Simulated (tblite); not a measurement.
# Relaxed scan, with input and output: C₃H₉Si (charge +1)

The run: relaxed scan of C₃H₉Si, charge +1. Method and program: GFN2-xTB relaxed scan under a harmonic restraint, gas phase (tblite 0.8.0).

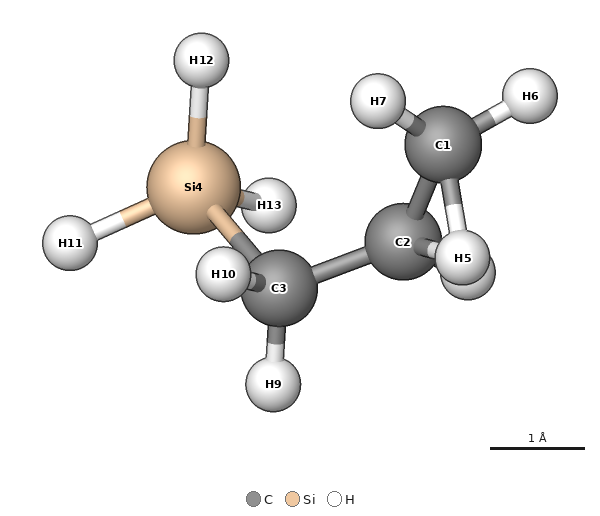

Figure 1. The input geometry (ball-and-stick view, seen at a tilt; atoms are numbered from 1 in the order of the input). Bond lengths as drawn: C–C 1.42 Å, C–H 1.08 to 1.32 Å, C–Si 2.02 Å and H–Si 1.45 to 1.46 Å.

**Input**
```
{"job": {"xc": "GFN2-xTB", "basis": "xTB", "coordinate": [["d", [4, 0], 1], ["d", [4, 1], -1]], "kind": "drive"}, "charge": 1, "multiplicity": 1}
C      1.701092     0.453460     0.541832
C      0.841684    -0.112824    -0.432441
C     -0.326848    -0.879396    -0.156291
Si    -1.860589     0.430140    -0.079820
H      2.001773    -0.618386    -0.051108
H      2.389415     1.244460     0.287586
H      1.509270     0.297025     1.593482
H      0.979106     0.198073    -1.465625
H     -0.591694    -1.580305    -0.940943
H     -0.321851    -1.367879     0.813128
H     -2.987476    -0.450529     0.184965
H     -1.464241     1.313730     1.014371
H     -1.863707     1.092578    -1.378561
```

The first line tells a small driver script what to run in tblite; the rest is the geometry in Å.

Run as:
```bash
OMP_NUM_THREADS=1 python <driver script> task.json out
```

**Log**
```
point  coordinate     E/eV
  0     -0.252     -333.20008
  1     -0.371     -333.38740
  2     -0.484     -333.56751
  3     -0.591     -333.72895
  4     -0.695     -333.86602
  5     -0.793     -333.96456
  6     -0.890     -334.02927
  7     -0.980     -334.04860
```

**Results in brief**

| quantity | value |
| --- | --- |
| outcome | converged |
| hardware | 1 CPU thread, shared host |
| peak memory | 0.19 GiB |

Timing: the tblite run behind this (13 atoms in its input) took 0.46 s on one thread of Arm Neoverse V2. The machine was shared with other jobs, which can slow a run.
